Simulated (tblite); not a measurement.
**Geometry relaxation, with input and output: C$_{3}$H$_{11}$N$_{3}$Si$_{2}$ (part 1 of 2)**

The run: geometry relaxation of C$_{3}$H$_{11}$N$_{3}$Si$_{2}$. Method and program: GFN2-xTB geometry optimisation, gas phase (tblite 0.8.0).

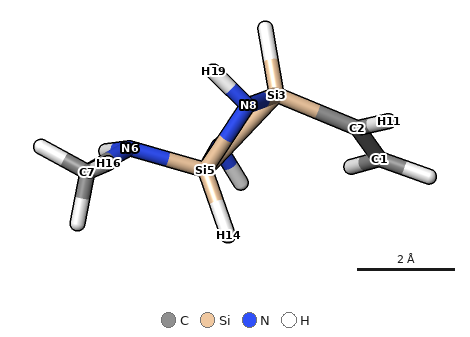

Fig. 1: The structure as given in the input (stick view, seen at a tilt; atoms are numbered from 1 in the order of the input).

## The input
```
{"job": {"xc": "GFN2-xTB", "basis": "xTB", "kind": "relax"}, "charge": 0, "multiplicity": 1}
C     -3.591100    -0.746800    -0.133700
C     -2.793100     0.324700    -0.216100
Si    -1.243500     0.596400     0.711000
N     -0.251700    -0.764700     0.707400
Si     0.681700    -0.145300    -0.524400
N      2.176100     0.005000     0.170700
C      3.443100     0.154000    -0.532500
N     -0.042500     1.337800    -0.222700
H     -4.496700    -0.793500    -0.736400
H     -3.410000    -1.587800     0.530000
H     -3.051000     1.131400    -0.879200
H     -1.348300     1.216600     2.039500
H     -0.800700    -1.529100     0.338300
H      0.503700    -0.805700    -1.830000
H      2.257800    -0.732300     0.861100
H      3.435200     1.026800    -1.176400
H      3.678800    -0.735000    -1.120800
H      4.250800     0.288100     0.194500
H      0.591500     1.768600     0.433500
```

The first line tells a small driver script what to run in tblite; the rest is the geometry in Å.

Hardware: 1 CPU thread, shared host.

Run as:
```bash
OMP_NUM_THREADS=1 python <driver script> task.json out
```

## Log
```
step      E/eV     max force
  0    -659.25300    5.118
  1    -659.81344    2.778
  2    -659.94932    0.963
  3    -660.05980    1.169
  4    -660.17462    0.970
  5    -660.25603    0.876
  6    -660.35898    0.879
  7    -660.47344    0.608
  8    -660.55221    0.623
  9    -660.59686    0.468
 10    -660.63146    0.509
 11    -660.65742    0.387
 12    -660.66947    0.761
 13    -660.69146    0.385
 14    -660.71083    0.481
 15    -660.74419    0.525
 16    -660.77027    0.427
 17    -660.78878    0.396
 18    -660.79899    0.361
 19    -660.80496    0.254
 20    -660.80938    0.185
 21    -660.81868    0.168
 22    -660.82253    0.141
 23    -660.82687    0.121
 24    -660.82967    0.119
 25    -660.83324    0.130
 26    -660.83633    0.135
 27    -660.83870    0.102
 28    -660.84052    0.109
 29    -660.84265    0.134
 30    -660.84521    0.148
 31    -660.84768    0.127
 32    -660.84957    0.095
 33    -660.85091    0.093
 34    -660.85203    0.085
 35    -660.85299    0.080
 36    -660.85371    0.106
 37    -660.85422    0.124
 38    -660.85485    0.058
 39    -660.85551    0.044
 40    -660.85594    0.044
 41    -660.85659    0.064
 42    -660.85726    0.065
 43    -660.85796    0.052
 44    -660.85845    0.046
 45    -660.85884    0.048
 46    -660.85933    0.069
 47    -660.86008    0.086
 48    -660.86099    0.075
 49    -660.86175    0.043
 50    -660.86216    0.032
 51    -660.86240    0.031
 52    -660.86259    0.050
 53    -660.86275    0.038
 54    -660.86293    0.072
 55    -660.86318    0.047
 56    -660.86351    0.048
 57    -660.86383    0.044
 58    -660.86410    0.046
 59    -660.86439    0.046
 60    -660.86474    0.047
 61    -660.86513    0.042
 62    -660.86545    0.040
 63    -660.86571    0.034
 64    -660.86599    0.041
 65    -660.86628    0.045
 66    -660.86652    0.032
 67    -660.86667    0.027
 68    -660.86679    0.027
 69    -660.86696    0.041
 70    -660.86719    0.044
 71    -660.86739    0.038
 72    -660.86751    0.023
 73    -660.86760    0.025
 74    -660.86773    0.037
 75    -660.86795    0.044
 76    -660.86821    0.045
 77    -660.86844    0.031
 78    -660.86859    0.026
 79    -660.86871    0.024
 80    -660.86883    0.025
 81    -660.86896    0.023
 82    -660.86908    0.024
 83    -660.86920    0.027
 84    -660.86932    0.031
 85    -660.86946    0.030
 86    -660.86961    0.032
 87    -660.86975    0.025
 88    -660.86987    0.022
 89    -660.86995    0.024
 90    -660.87002    0.021
 91    -660.87008    0.021
 92    -660.87015    0.024
 93    -660.87021    0.025
 94    -660.87028    0.025
 95    -660.87035    0.025
 96    -660.87044    0.025
 97    -660.87056    0.028
 98    -660.87068    0.035
 99    -660.87082    0.038
100    -660.87097    0.035
101    -660.87111    0.033
102    -660.87123    0.026
103    -660.87135    0.046
104    -660.87150    0.051
105    -660.87169    0.043
106    -660.87187    0.027
107    -660.87200    0.036
108    -660.87214    0.029
109    -660.87230    0.038
110    -660.87254    0.047
111    -660.87280    0.050
112    -660.87308    0.049
113    -660.87327    0.051
114    -660.87354    0.041
115    -660.87382    0.043
116    -660.87422    0.045
117    -660.87471    0.058
118    -660.87560    0.092
119    -660.87137    0.408
120    -660.87748    0.113
121    -660.87873    0.102
122    -660.87128    0.533
123    -660.88106    0.070
124    -660.88213    0.104
125    -660.88037    0.351
126    -660.88417    0.084
127    -660.88503    0.091
128    -660.88613    0.184
129    -660.88729    0.085
130    -660.88803    0.063
131    -660.88942    0.058
132    -660.89006    0.087
133    -660.89075    0.080
134    -660.89158    0.057
135    -660.89242    0.059
136    -660.89348    0.088
137    -660.89467    0.094
138    -660.89618    0.089
139    -660.89755    0.123
140    -660.89869    0.096
141    -660.89981    0.085
142    -660.90069    0.053
143    -660.90155    0.050
144    -660.90237    0.064
145    -660.90306    0.075
146    -660.90357    0.061
147    -660.90424    0.053
148    -660.90485    0.069
149    -660.90554    0.057
150    -660.90589    0.053
151    -660.90636    0.041
152    -660.90681    0.054
153    -660.90728    0.052
154    -660.90766    0.049
155    -660.90777    0.049
156    -660.90815    0.040
157    -660.90833    0.041
158    -660.90873    0.043
159    -660.90902    0.051
160    -660.90948    0.051
161    -660.90991    0.041
162    -660.91040    0.041
163    -660.91092    0.054
164    -660.91163    0.069
165    -660.91252    0.073
166    -660.91348    0.070
167    -660.91425    0.060
168    -660.91456    0.150
169    -660.91533    0.052
170    -660.91577    0.038
171    -660.91634    0.049
172    -660.91666    0.055
173    -660.91700    0.051
174    -660.91731    0.050
175    -660.91772    0.044
176    -660.91823    0.055
177    -660.91885    0.066
178    -660.91944    0.061
179    -660.91992    0.041
180    -660.92033    0.049
181    -660.92084    0.062
182    -660.92151    0.058
183    -660.92213    0.064
184    -660.92265    0.048
185    -660.92304    0.044
186    -660.92339    0.050
187    -660.92374    0.054
188    -660.92408    0.042
189    -660.92432    0.029
190    -660.92447    0.042
191    -660.92461    0.032
192    -660.92479    0.028
193    -660.92494    0.021
194    -660.92510    0.026
195    -660.92524    0.026
196    -660.92536    0.024
197    -660.92550    0.033
198    -660.92565    0.042
199    -660.92581    0.043
200    -660.92595    0.031
201    -660.92608    0.028
202    -660.92620    0.032
203    -660.92633    0.029
204    -660.92648    0.035
205    -660.92667    0.034
206    -660.92687    0.035
207    -660.92712    0.042
208    -660.92741    0.046
209    -660.92784    0.071
210    -660.92845    0.111
211    -660.92945    0.107
212    -660.93045    0.085
213    -660.93137    0.115
214    -660.93193    0.103
215    -660.93275    0.081
216    -660.93407    0.084
217    -660.93511    0.103
218    -660.93653    0.115
219    -660.93734    0.218
220    -660.93927    0.100
221    -660.94097    0.091
222    -660.94346    0.108
223    -660.94477    0.089
224    -660.94589    0.087
225    -660.94664    0.068
226    -660.94733    0.075
227    -660.94776    0.051
228    -660.94815    0.072
229    -660.94854    0.050
230    -660.94903    0.058
231    -660.94966    0.054
232    -660.95003    0.072
233    -660.95040    0.043
234    -660.95080    0.041
235    -660.95136    0.045
236    -660.95185    0.044
237    -660.95235    0.043
238    -660.95269    0.086
239    -660.95294    0.049
240    -660.95318    0.044
241    -660.95337    0.026
242    -660.95351    0.024
243    -660.95364    0.027
244    -660.95376    0.035
245    -660.95388    0.032
246    -660.95402    0.032
247    -660.95420    0.032
248    -660.95443    0.045
249    -660.95470    0.052
250    -660.95497    0.037
251    -660.95519    0.034
252    -660.95540    0.046
253    -660.95568    0.048
254    -660.95605    0.060
255    -660.95656    0.064
256    -660.95702    0.071
257    -660.95776    0.051
258    -660.95842    0.045
259    -660.95897    0.082
260    -660.95960    0.060
261    -660.95989    0.074
262    -660.96034    0.052
263    -660.96056    0.036
264    -660.96079    0.028
265    -660.96106    0.034
266    -660.96132    0.042
267    -660.96157    0.034
268    -660.96174    0.030
269    -660.96185    0.055
270    -660.96198    0.026
271    -660.96208    0.019
272    -660.96219    0.017
273    -660.96229    0.015
274    -660.96239    0.020
275    -660.96247    0.020
276    -660.96255    0.022
277    -660.96261    0.017
278    -660.96265    0.013
279    -660.96267    0.013
280    -660.96269    0.010
281    -660.96272    0.011
282    -660.96275    0.012
283    -660.96278    0.015
284    -660.96282    0.016
285    -660.96285    0.013
286    -660.96288    0.011
287    -660.96290    0.011
288    -660.96293    0.012
289    -660.96296    0.015
290    -660.96300    0.014
291    -660.96304    0.015
292    -660.96307    0.015
293    -660.96311    0.014
294    -660.96316    0.014
295    -660.96322    0.014
296    -660.96327    0.018
297    -660.96331    0.019
298    -660.96335    0.015
299    -660.96339    0.014
300    -660.96342    0.014
301    -660.96345    0.015
302    -660.96348    0.014
303    -660.96351    0.010
304    -660.96353    0.009
305    -660.96354    0.009
306    -660.96355    0.010
307    -660.96356    0.008
308    -660.96357    0.005
309    -660.96358    0.007
310    -660.96358    0.008
311    -660.96358    0.006
312    -660.96358    0.003
313    -660.96359    0.003
```

## Trajectory as extended XYZ (Å, eV, eV/Å), 12 frames, from step=0 to step=313
```
19
Properties=species:S:1:pos:R:3:forces:R:3 step=0 energy=-659.25300
C    -3.5911   -0.7468   -0.1337    0.1380   0.7390  -0.2160
C    -2.7931    0.3247   -0.2161   -1.1820  -0.8010  -0.2590
Si   -1.2435    0.5964    0.7110   -2.1580   1.5630   2.3220
N    -0.2517   -0.7647    0.7074   -1.6040  -4.6000   1.5690
Si    0.6817   -0.1453   -0.5244    1.7640  -1.2350  -3.7310
N     2.1761    0.0050    0.1707    2.8640  -0.3850   0.6720
C     3.4431    0.1540   -0.5325   -0.0230  -0.1700   0.4960
N    -0.0425    1.3378   -0.2227    0.1240   4.2870  -1.0880
H    -4.4967   -0.7935   -0.7364    0.1960  -0.1540   0.1950
H    -3.4100   -1.5878    0.5300    0.0660   0.3140  -0.1950
H    -3.0510    1.1314   -0.8792   -0.2850   0.0240  -0.2160
H    -1.3483    1.2166    2.0395   -0.0570  -0.1870  -0.1100
H    -0.8007   -1.5291    0.3383    0.2840  -0.7830   0.8760
H     0.5037   -0.8057   -1.8300   -0.0600   0.3450   0.1550
H     2.2578   -0.7323    0.8611    0.3220   0.0830   0.1410
H     3.4352    1.0268   -1.1764   -0.2870  -0.0260  -0.0630
H     3.6788   -0.7350   -1.1208   -0.0120   0.0320  -0.1810
H     4.2508    0.2881    0.1945   -0.1060   0.0220  -0.0310
H     0.5915    1.7686    0.4335    0.0160   0.9330  -0.3340
19
Properties=species:S:1:pos:R:3:forces:R:3 step=28 energy=-660.84052
C    -3.7006   -0.6568   -0.1533   -0.0020   0.0150  -0.0230
C    -2.9368    0.4217   -0.2109    0.0030   0.0200   0.0020
Si   -1.3475    0.5778    0.7753    0.0080  -0.1010   0.0150
N    -0.3553   -0.8522    0.6440    0.0500  -0.0420  -0.0130
Si    0.8219   -0.1228   -0.4067   -0.0150   0.0370  -0.0720
N     2.3926   -0.2705    0.2438   -0.0280   0.0240   0.0570
C     3.5563    0.0619   -0.5297   -0.0170   0.0240   0.0050
N    -0.0811    1.3444   -0.1386    0.0180   0.0670   0.0840
H    -4.5971   -0.7744   -0.7445   -0.0120  -0.0190   0.0210
H    -3.4450   -1.4814    0.4942   -0.0690   0.0190  -0.0200
H    -3.2161    1.2224   -0.8828   -0.0400   0.0170   0.0180
H    -1.5353    0.9850    2.1702    0.0400   0.0120  -0.0740
H    -0.6506   -1.8112    0.6336   -0.0090   0.0290   0.0400
H     0.7622   -0.4666   -1.8297   -0.0290  -0.0050  -0.0120
H     2.5611   -0.9762    0.9399    0.0300  -0.0340   0.0230
H     3.3137    0.9236   -1.1438    0.0370   0.0550  -0.0450
H     3.8705   -0.7485   -1.1980    0.0260  -0.0270   0.0340
H     4.3881    0.3221    0.1258    0.0410  -0.0140  -0.0050
H     0.1895    2.3109   -0.1751   -0.0340  -0.0770  -0.0340
19
Properties=species:S:1:pos:R:3:forces:R:3 step=56 energy=-660.86351
C    -3.7954   -0.6209   -0.1571   -0.0070  -0.0040   0.0080
C    -2.9681    0.4108   -0.1802   -0.0100   0.0090  -0.0020
Si   -1.3466    0.4956    0.7658    0.0050  -0.0040   0.0330
N    -0.3062   -0.8885    0.6181    0.0100   0.0080  -0.0260
Si    0.8532   -0.1156   -0.4309   -0.0140  -0.0350   0.0090
N     2.4238   -0.2390    0.2285    0.0030  -0.0020  -0.0040
C     3.6142    0.0710   -0.5167    0.0100   0.0070   0.0130
N    -0.0730    1.3141   -0.0918   -0.0450  -0.0150   0.0030
H    -4.7194   -0.6450   -0.7177    0.0090  -0.0020   0.0170
H    -3.5816   -1.4995    0.4307   -0.0020   0.0040  -0.0100
H    -3.2398    1.2667   -0.7842   -0.0090   0.0230  -0.0200
H    -1.5184    0.9314    2.1529    0.0160  -0.0110  -0.0110
H    -0.5390   -1.8607    0.6908    0.0180   0.0010  -0.0170
H     0.7841   -0.4698   -1.8518    0.0070  -0.0010   0.0100
H     2.5795   -0.9157    0.9578    0.0090   0.0110  -0.0130
H     3.4129    0.9256   -1.1582   -0.0160  -0.0110  -0.0020
H     3.9499   -0.7584   -1.1526   -0.0260  -0.0040   0.0210
H     4.4279    0.3319    0.1616    0.0200   0.0130   0.0060
H     0.0321    2.2756   -0.3513    0.0220   0.0130  -0.0120
```

Time and hardware: the GFN2-xTB geometry optimisation behind this (19 atoms in its input) needed 2.2 s of wall time on one thread of Arm Neoverse V2. The machine was shared with other jobs, which can slow a run.
